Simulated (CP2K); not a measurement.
# C 1s spectrum of malononitrile

The C K edge of one free molecule of malononitrile (C₃H₂N₂), computed by linear-response time-dependent DFT in CP2K (PBE with 45 % exact exchange, aug-cc-pVDZ basis) at a relaxed geometry; the core level is corrected by the GW2X method. Each line is drawn as a Gaussian of 0.4 eV full width. Dashed lines mark the ionisation thresholds.

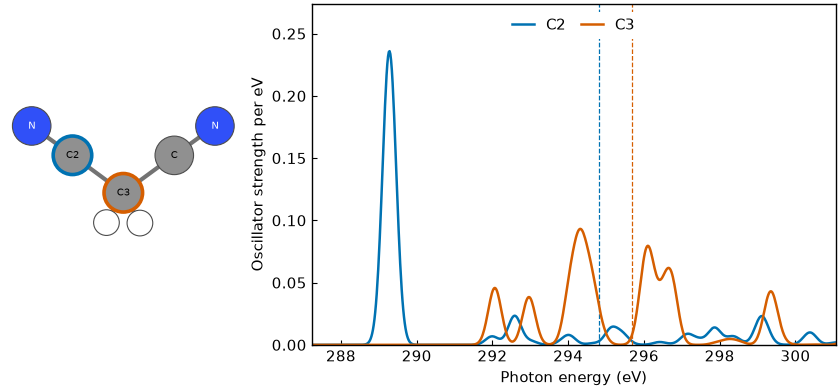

The first maxima lie at 289.3 eV for C2 (bonded to C and N) and 292.1 eV for C3 (bonded to two C and two H). The level of C3 is the deepest: its ionisation energy, 295.7 eV, exceeds that of C2 by 0.9 eV. C2 stands for two atoms with the same bonds; the curves are for one atom. C 1s lines computed in this way lie anywhere from about right to 2.5 eV too high, depending on the molecule; vibrations are left out. Past the threshold the finite basis replaces the continuum by separate lines, which shouldn't be read one by one.

Run time: 16 s on 2 threads of Arm Neoverse V1, shared host (CP2K, core-level spectrum, PBEh(45%), all-electron, C3H2N2, 7 atoms, basis aug-cc-pVDZ).
